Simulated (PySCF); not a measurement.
# C3H5ClOSi, SMILES `O=C(Cl)/C=C/[SiH3]`: electronic structure

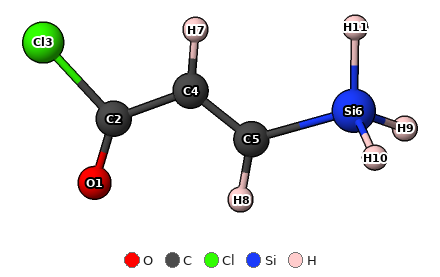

The molecule, with its atoms numbered as below. No frequency check shows the geometry to be a minimum.

Coordinates in Å:

```
O1      -1.4132   -1.6097    0.0003
C2      -1.1813   -0.4435    0.0009
Cl3     -2.5282    0.7184   -0.0008
C4       0.1119    0.2282    0.0022
C5       1.2477   -0.4740   -0.0006
Si6      2.9830    0.2676   -0.0002
H7       0.1009    1.3070    0.0046
H8       1.1524   -1.5539   -0.0035
H9       3.6612   -0.2103   -1.2061
H10      3.6624   -0.2137    1.2017
H11      2.8770    1.7250    0.0021
```

### 1. Bonding charge

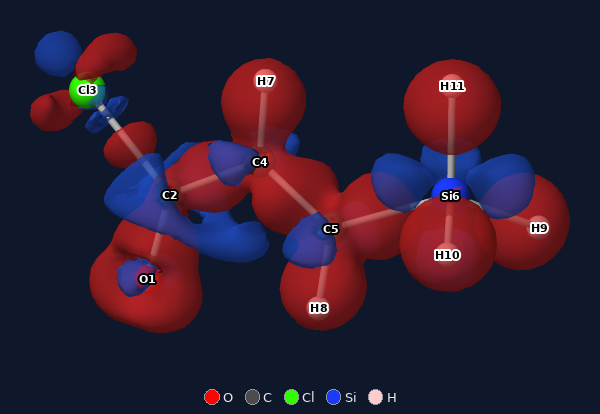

Deformation density (molecule less spherical, spin-averaged free atoms at the same positions), surfaces at ±0.08 e/Å³; red: gain, blue: loss.

PySCF calculation, PBE/def2-TZVP, gas phase; geometry: GFN2-xTB.

How much density has each bond gained at its critical point, relative to the free atoms?

Answer. C4–H7: +0.75 e/Å³ at the bond critical point (bond length 1.08 Å, Mayer order 0.9). C4–C5: +0.72 e/Å³ at the bond critical point (bond length 1.33 Å, Mayer order 1.8). C5–H8: +0.72 e/Å³ at the bond critical point (bond length 1.08 Å, Mayer order 0.9). O1–C2: +0.71 e/Å³ at the bond critical point (bond length 1.19 Å, Mayer order 2.1). C2–C4: +0.57 e/Å³ at the bond critical point (bond length 1.46 Å, Mayer order 1.0). Si6–H11: +0.22 e/Å³ at the bond critical point (bond length 1.46 Å, Mayer order 0.9). Si6–H10 and Si6–H9: +0.22 e/Å³ at the bond critical point (bond length 1.46 Å, Mayer order 0.9). C2–Cl3: +0.20 e/Å³ at the bond critical point (bond length 1.78 Å, Mayer order 1.1). C5–Si6: +0.16 e/Å³ at the bond critical point (bond length 1.89 Å, Mayer order 1.0). In all, 2.5 electrons gather in the regions of gain relative to the promolecule.

Where do the Hirshfeld charges lie?

Answer. The highest Hirshfeld charge is on Si6 (+0.31 e), the lowest on O1 (−0.19 e).

### 2. Bond critical points

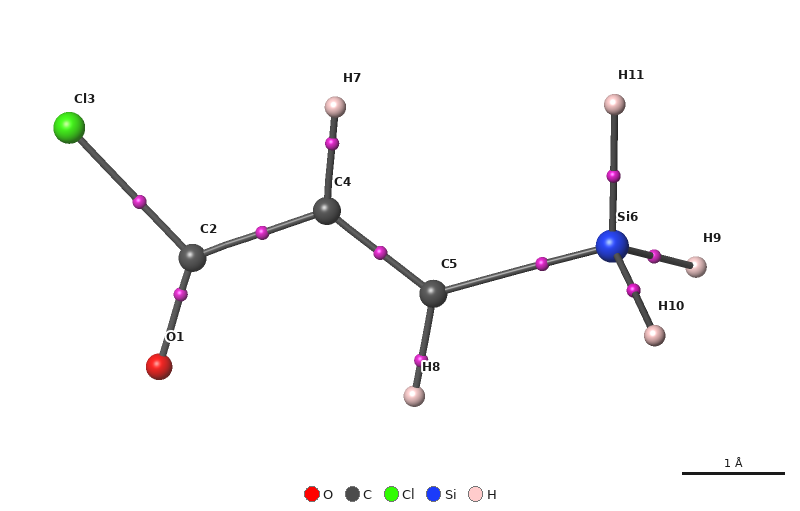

Molecular graph of the electron density (QTAIM): bond paths, bond critical points (magenta), ring points (cyan, if any); weak paths are dashed.

How many critical points of each kind are there, and does the count close?

Answer. 11 nuclei, 10 bond, 0 ring and 0 cage critical points: 11 − 10 + 0 − 0 = 1, as the Poincaré–Hopf relation requires.

Give the properties at the bond critical points.

Answer.
```tsv
bond	length (Å)	ρ (a.u.)	∇²ρ (a.u.)	ε	H (a.u.)
O1–C2	1.189	0.441	+0.03	0.09	−0.808
C4–C5	1.335	0.346	−1.03	0.24	−0.399
C4–H7	1.079	0.289	−1.03	0.02	−0.295
C5–H8	1.084	0.282	−0.98	0.02	−0.285
C2–C4	1.457	0.281	−0.77	0.10	−0.271
C2–Cl3	1.779	0.187	−0.21	0.08	−0.125
Si6–H11	1.461	0.125	+0.17	0.00	−0.078
Si6–H10 (2 alike)	1.462	0.124	+0.17	0.01	−0.078
C5–Si6	1.887	0.115	+0.19	0.05	−0.066
```

What kind of interaction is C2–C4?

Answer. Shared-shell (covalent): ρ = 0.281, ∇²ρ = −0.77, H = −0.271 a.u.

### 3. Electrostatic potential

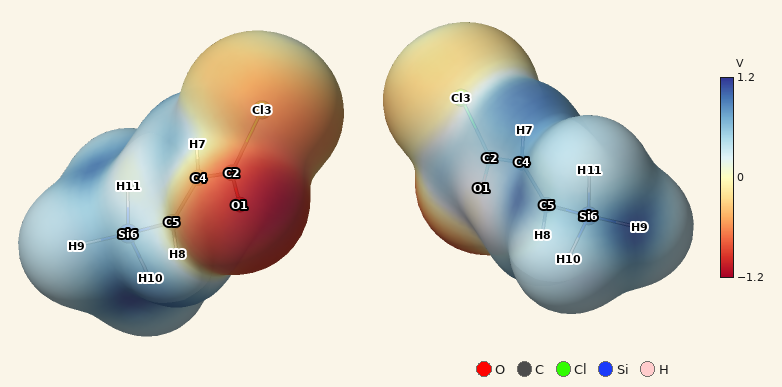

Electrostatic potential on the surface of electron density 0.001 a.u. (back view left, front view right).

Where are the extremes of the potential on the surface?

Answer. Highest: 1.16 V, near H8 (1.94 Å), H9 (2.10 Å), Si6 (2.10 Å) and H10 (2.11 Å). Further maxima include 0.95 V, 1.3 Å from H7; 0.88 V, off the Si6–H11 bond (2.0 to 2.2 Å from its atoms). Lowest: −1.16 V, 1.8 Å from O1. Further minima include 0.16 V, off the C4–C5 bond (2.1 to 2.2 Å from its atoms), and at like points elsewhere; 0.32 V, 1.5 Å from H9, and at like points elsewhere. The surface is sampled at points, so like sites can differ by a few per cent and only the strongest of them is named.

What volume does the surface enclose, and what is the dipole moment?

Answer. About 148 Å³; the dipole moment is 3.1 D.

### 4. Localised orbitals

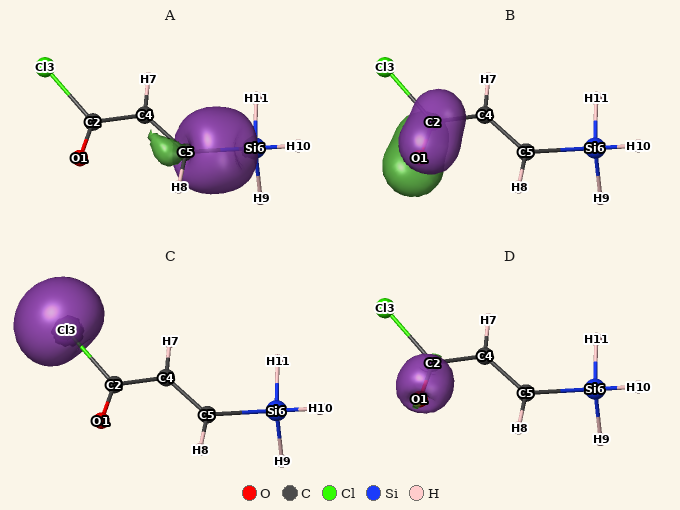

Intrinsic bond orbitals (IBO), occupied; each surface holds about 80 % of the orbital's density. Energies are diagonal elements of the Fock matrix.

PySCF calculation, BP86/def2-SVP, gas phase; geometry: GFN2-xTB.

Name the orbitals, with their atomic make-up and energies.

Answer. By panel:
- A: σ bond C5–Si6 (C5 64 %, Si6 35 %; −11.4 eV)
- B: π bond O1–C2 (O1 66 %, C2 32 %; −10.1 eV)
- C: lone pair on Cl3 (s-type) (Cl3 100 %; −17.3 eV)
- D: σ bond O1–C2 (O1 61 %, C2 39 %; −24.4 eV)

Which has the smallest and which the largest spatial spread?

Answer. Smallest: D (0.60 Å); largest: B (1.03 Å).

### 5. Stretching a bond

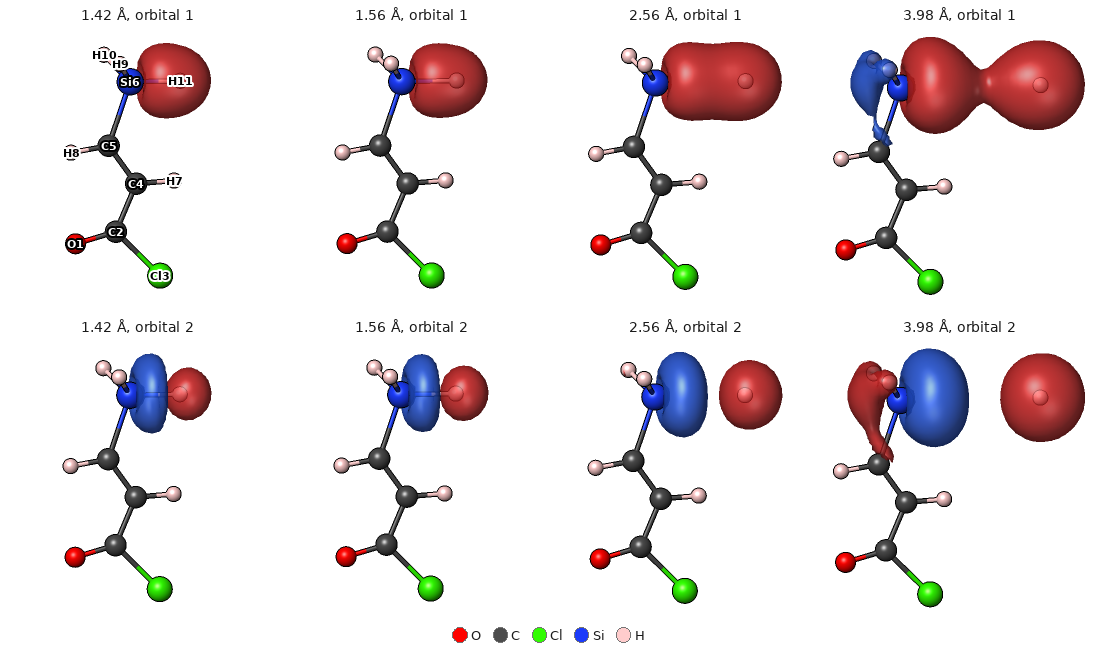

Rigid stretch of the Si6–H11 bond. The two CASSCF(2,2) natural orbitals nearest half filling (orbital 1 the more occupied).

Method: 6-31G* basis; geometry: GFN2-xTB; program: PySCF.

How do the occupations change along the stretch?

Answer. 1.42 Å: 1.98 and 0.02; 1.56 Å: 1.98 and 0.02; 2.56 Å: 1.79 and 0.21; 3.98 Å: 1.18 and 0.82. At the longest distance computed (3.98 Å) they are 1.18 and 0.82, and the effective number of unpaired electrons is 1.9.

UHF's ⟨S²⟩ passes 1 along the scan (up to 1.14), so it also polarises electrons outside the stretched bond; its energy lowering isn't due to that bond alone.

UHF already breaks spin symmetry near equilibrium here (⟨S²⟩ = 0.14 at 1.56 Å), for reasons apart from this bond.

How much energy does the stretch cost?

Answer. By CASSCF, 3.7 eV from the lowest point of the scan (1.56 Å) to 3.98 Å; RHF gives 6.9 eV from its own lowest point. The fragments aren't relaxed and dynamic correlation is missing, so this isn't a bond dissociation energy.

Cost: 3 timed runs behind this (inputs of 11 atoms) took 19 s to 8.8 min of wall time each, on one thread of Arm Neoverse V2. The hosts were shared with other jobs.
